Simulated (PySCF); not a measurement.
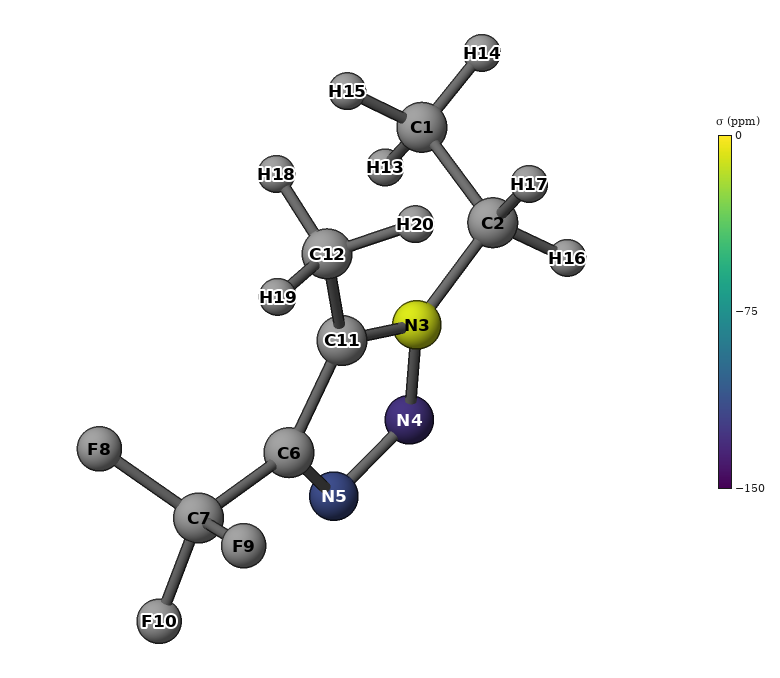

Atoms are coloured by their isotropic NMR shieldings (N only, the others grey). Computed geometry: GFN2-xTB optimisation. No frequency run is at hand to confirm it as a minimum. Properties computed with GIAO PBE0/pcSseg-1 NMR shielding, non-relativistic, gas phase (PySCF 2.14.0).

Give the isotropic NMR shieldings of the N atoms atom by atom.

```
atom  σ (ppm)
  N3     −9.5
  N4   −127.6
  N5   −115.1
```

Timing: the PBE0/pcSseg-1 NMR shielding run behind this (20 atoms in its input) took 2.4 min of wall time on one thread (processor not recorded).
